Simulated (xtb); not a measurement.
# ZnPNH2O (SMILES [NH]1P[O][Zn]1) at GFN2-xTB

What is the energy change on altering one bond length of ZnPNH2O at GFN2-xTB? 

The results are computed with xtb 6.7.1.

16 further runs of the same task are left out: 16 set aside as unsound or not needed.

### 1 The system as given

ZnPNH2O has 6 atoms, charge 0, and is taken as a singlet. SMILES: `[NH]1P[O][Zn]1`. Geometry: a GFN2-xTB relaxation, a rough one for these elements and not checked as a minimum.

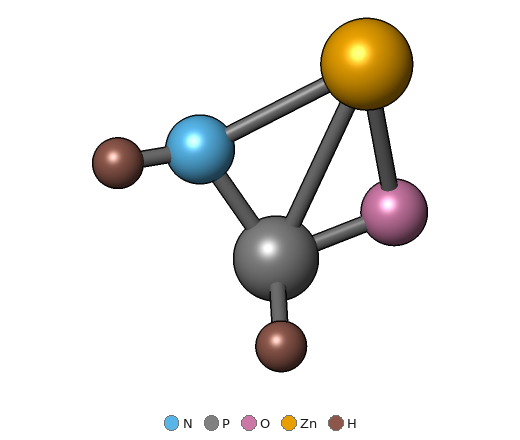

The structure, seen from a chosen angle (nitrogen blue, phosphorus grey, oxygen pink, zinc amber, hydrogen brown).

### 2 Energy and forces at GFN2-xTB

The input, .CHRG:

```
0
```

The input, .UHF:

```
0
```

The input, in.coord:

```
$coord angs
    -0.7648200     0.5143600    -0.4299400  N
     0.0978200     0.0829500     0.8299400  P
     0.2277700    -1.3943900     0.7331100  O
    -0.0811200    -1.3902400    -1.3827000  Zn
    -0.8851600     1.5020700    -0.6131000  H
     1.4055100     0.6852500     0.8626900  H
$end
```

The run is started by

```
$ xtb --gfn 2 --grad --json -- in.coord > in.out
```

Output:

```text
* xtb version 6.7.1
[...]
          :  # basis functions                  24          :
[...]
          :  # electrons                        20          :
[...]
          :  Hamiltonian                  GFN2-xTB          :
[...]
          :  net charge                          0          :
          :  unpaired electrons                  0          :
[...]
   *** convergence criteria satisfied after 17 iterations ***
[...]
         ::                     SUMMARY                     ::
         :::::::::::::::::::::::::::::::::::::::::::::::::::::
         :: total energy             -11.096894926499 Eh    ::
         :: gradient norm              0.000206603630 Eh/a0 ::
         :: HOMO-LUMO gap              1.260825535961 eV    ::
         ::.................................................::
         :: SCC energy               -11.172363080519 Eh    ::
         :: -> isotropic ES            0.057142751483 Eh    ::
         :: -> anisotropic ES          0.001011065520 Eh    ::
         :: -> anisotropic XC          0.002613431847 Eh    ::
         :: -> dispersion             -0.003752691992 Eh    ::
         :: repulsion energy           0.075468154020 Eh    ::
         :: add. restraining           0.000000000000 Eh    ::
         :: total charge               0.000000000000 e     ::
         :::::::::::::::::::::::::::::::::::::::::::::::::::::
[...]
        10        2.0000           -0.3790960             -10.3157 (HOMO)
        11                         -0.3327615              -9.0549 (LUMO)
[...]
     #   Z          covCN         q      C6AA      α(0)
     1   7 N        2.325    -0.305    28.088     7.868
     2  15 P        3.409     0.126   154.734    22.345
     3   8 O        1.374    -0.336    19.981     6.017
     4  30 Zn       1.914     0.283   121.785    21.557
     5   1 H        0.882     0.164     1.304     1.787
     6   1 H        0.974     0.067     2.112     2.271
[...]
molecular dipole:
                 x           y           z       tot (Debye)
 q only:        0.179       0.419      -0.841
   full:        0.452       0.837      -0.512       2.745
molecular quadrupole (traceless):
[...]
          | TOTAL ENERGY              -11.096894926499 Eh   |
          | GRADIENT NORM               0.000206603630 Eh/α |
          | HOMO-LUMO GAP               1.260825535961 eV   |
           -------------------------------------------------
[...]
```

Standard error:

```text
normal termination of xtb
```

Wall time 0.029 s (1 thread of Intel Xeon Platinum 8488C (Sapphire Rapids), shared host).

### 3 The distorted shape at the same level

The input, input.xyz:

```xyz
6

N     -1.157099     0.333683    -0.439764
P     -0.294459    -0.097727     0.820116
O     -0.164509    -1.575067     0.723286
Zn    -0.473399    -1.570917    -1.392524
H     -1.277439     1.321393    -0.622924
H      1.405510     0.685250     0.862690
```

The run is started by

```
$ xtb input.xyz -c 0 --gfn 2 --grad | tee run.log
```

Output:

```text
* xtb version 6.7.1
[...]
          :  # basis functions                  24          :
[...]
          :  # electrons                        20          :
[...]
          :  Hamiltonian                  GFN2-xTB          :
[...]
          :  net charge                          0          :
          :  unpaired electrons                  0          :
[...]
   *** convergence criteria satisfied after 17 iterations ***
[...]
         ::                     SUMMARY                     ::
         :::::::::::::::::::::::::::::::::::::::::::::::::::::
         :: total energy             -11.076047005194 Eh    ::
         :: gradient norm              0.048329218765 Eh/a0 ::
         :: HOMO-LUMO gap              1.176970457751 eV    ::
         ::.................................................::
         :: SCC energy               -11.145345699216 Eh    ::
         :: -> isotropic ES            0.060244289939 Eh    ::
         :: -> anisotropic ES          0.000095021280 Eh    ::
         :: -> anisotropic XC          0.003496252890 Eh    ::
         :: -> dispersion             -0.003962704358 Eh    ::
         :: repulsion energy           0.069298694022 Eh    ::
         :: add. restraining           0.000000000000 Eh    ::
         :: total charge               0.000000000000 e     ::
         :::::::::::::::::::::::::::::::::::::::::::::::::::::
[...]
        10        2.0000           -0.3854097             -10.4875 (HOMO)
        11                         -0.3421569              -9.3106 (LUMO)
[...]
     #   Z          covCN         q      C6AA      α(0)
     1   7 N        2.325    -0.303    28.037     7.861
     2  15 P        2.972     0.224   150.709    22.055
     3   8 O        1.374    -0.346    20.154     6.043
     4  30 Zn       1.914     0.288   121.724    21.552
     5   1 H        0.882     0.165     1.301     1.786
     6   1 H        0.536    -0.028     4.989     3.752
[...]
molecular dipole:
                 x           y           z       tot (Debye)
 q only:       -0.084       0.318      -0.871
   full:        0.150       0.592      -0.739       2.436
molecular quadrupole (traceless):
[...]
          | TOTAL ENERGY              -11.076047005194 Eh   |
          | GRADIENT NORM               0.048329218765 Eh/α |
          | HOMO-LUMO GAP               1.176970457751 eV   |
           -------------------------------------------------
[...]
```

Standard error:

```text
normal termination of xtb
```

It took 0.029 s on 1 thread of Intel Xeon Platinum 8488C (Sapphire Rapids), shared host.

### 4 What came out

At GFN2-xTB:

| quantity | value |
| --- | --- |
| first shape: total energy | -11.09689 Eh |
| first shape: dipole moment | 2.75 D |
| first shape: HOMO energy | -10.32 eV |
| first shape: LUMO energy | -9.05 eV |
| first shape: HOMO–LUMO gap | 1.26 eV |
| first shape: dispersion energy | -9.85 kJ/mol |
| first shape: largest force on an atom | 0.006 eV/Å |
| first shape: mean polarisability (D4 model) | 61.8 bohr³ |
| distorted shape: total energy | -11.07605 Eh |
| distorted shape: dipole moment | 2.44 D |
| distorted shape: HOMO energy | -10.49 eV |
| distorted shape: LUMO energy | -9.31 eV |
| distorted shape: HOMO–LUMO gap | 1.18 eV |
| distorted shape: dispersion energy | -10.40 kJ/mol |
| distorted shape: largest force on an atom | 1.764 eV/Å |
| distorted shape: mean polarisability (D4 model) | 63.0 bohr³ |
| energy change with the P2–H6 bond stretched from 1.440 to 1.872 Å | 0.567 eV |

In words: With the P2–H6 bond stretched from 1.440 to 1.872 Å the energy rises by 0.57 eV (13.1 kcal/mol). Mulliken charges (distorted shape) run from -0.35 on O3 to +0.29 on Zn4.
